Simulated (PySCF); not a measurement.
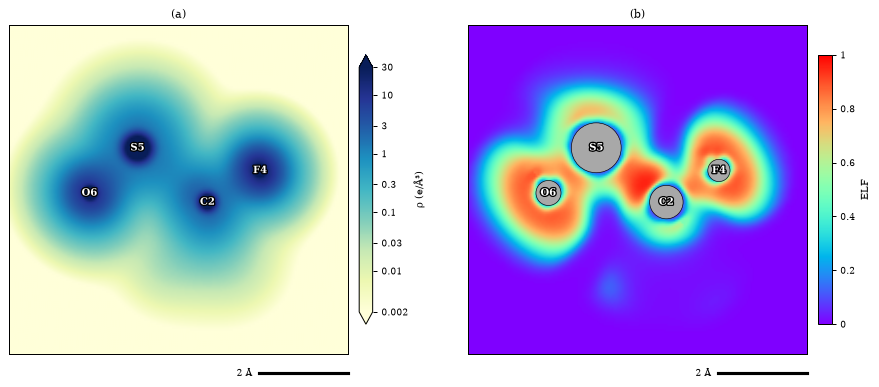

*C₂H₃F₂O₂S (charge −1). (a) electron density; (b) electron localisation function on the plane of atoms F4, C2 and S5. Grey discs cover the atomic cores in the ELF map.*

Geometry: GFN2-xTB.

Level of theory: PBE0/pcSseg-1, SCF density, gas phase, non-relativistic in PySCF.

```xyz
10

C    -0.8750   -0.6444   -0.0616
C    -0.2305    0.7097   -0.1742
F    -0.8420    1.6256    0.6605
F    -0.4211    1.2513   -1.4310
S     1.7142    0.5262    0.2462
O     1.5994   -0.0605    1.6017
O     2.0724   -0.4816   -0.7788
H    -0.3602   -1.3033   -0.7571
H    -1.9438   -0.6210   -0.2812
H    -0.7044   -0.9974    0.9530
```

Q: Interpret the plot.

A: The section cuts through C, F, S and O sites.
C–F (1.38 Å): the density is about 2.1 e/Å³ at the midpoint, with its minimum of 1.6 e/Å³ about 0.5 Å from C; the ELF peaks at about 0.85 between the atoms (a polar covalent bond).
S–O (1.48 Å): ρ is about 2.1 e/Å³ halfway; the ELF peaks at about 0.80 between the atoms (a polar covalent bond).
C–S (2.00 Å): ρ at the midpoint is about 0.99 e/Å³; the ELF peaks at about 0.95 between the atoms: a covalent bond.
The ELF also peaks beside O6 and F4, away from the bonds: lone-pair regions.

The PBE0/pcSseg-1 NMR shielding run behind this (10 atoms in its input) took 20 s of wall time on one thread of Arm Neoverse V1, with a peak memory of 0.69 GiB. The host was shared, so the time is rough.
